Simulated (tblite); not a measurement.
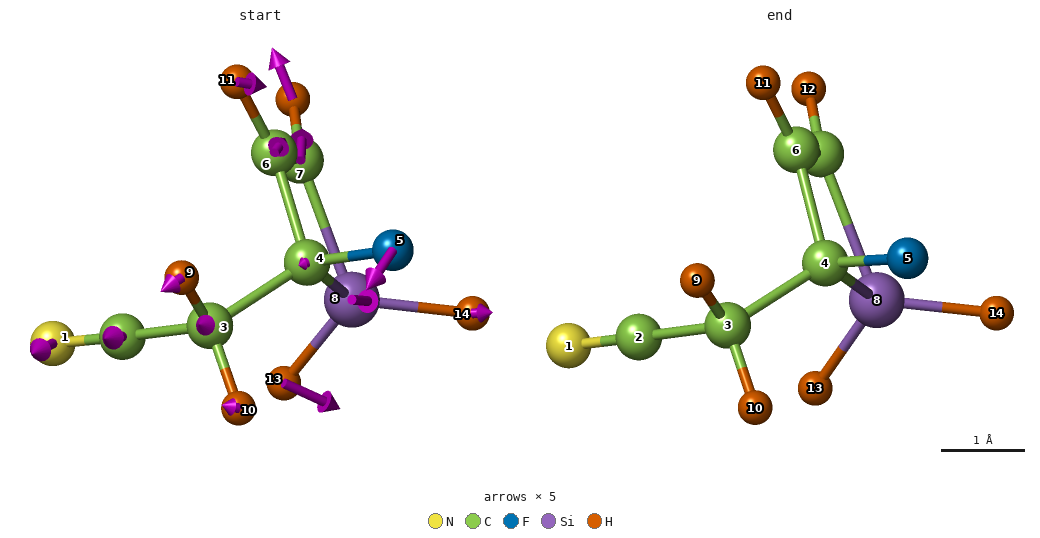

The structure of C$_{5}$H$_{6}$FNSi before (left) and after (right) a relaxation, at one scale. The purple arrows give the displacements, magnified 5 times.

Style: ball-and-stick. Shown from a free direction.

Level of theory: GFN2-xTB geometry optimisation, gas phase (tblite). 

> What changed between the two?

The energy falls by 16.3 kcal/mol in 37 geometry steps. H13 moves most after the best rigid fit: 0.17 Å. By element the largest moves are H 0.17 Å, F 0.14 Å, Si 0.13 Å, C 0.13 Å, N 0.12 Å. Near-neighbour distances that change, for instance: C4–Si8 1.813 → 1.960 Å, C7–Si8 1.794 → 1.890 Å, C4–C6 1.456 → 1.507 Å, C6–H11 1.124 → 1.079 Å. Bond angles that change, for instance: Si8–C7–H12 131.6° → 137.6°, C3–C4–F5 112.1° → 106.3°, C4–C6–C7 99.9° → 104.8°. Cost: 0.38 s on 1 thread of Arm Neoverse N1, on a shared host.
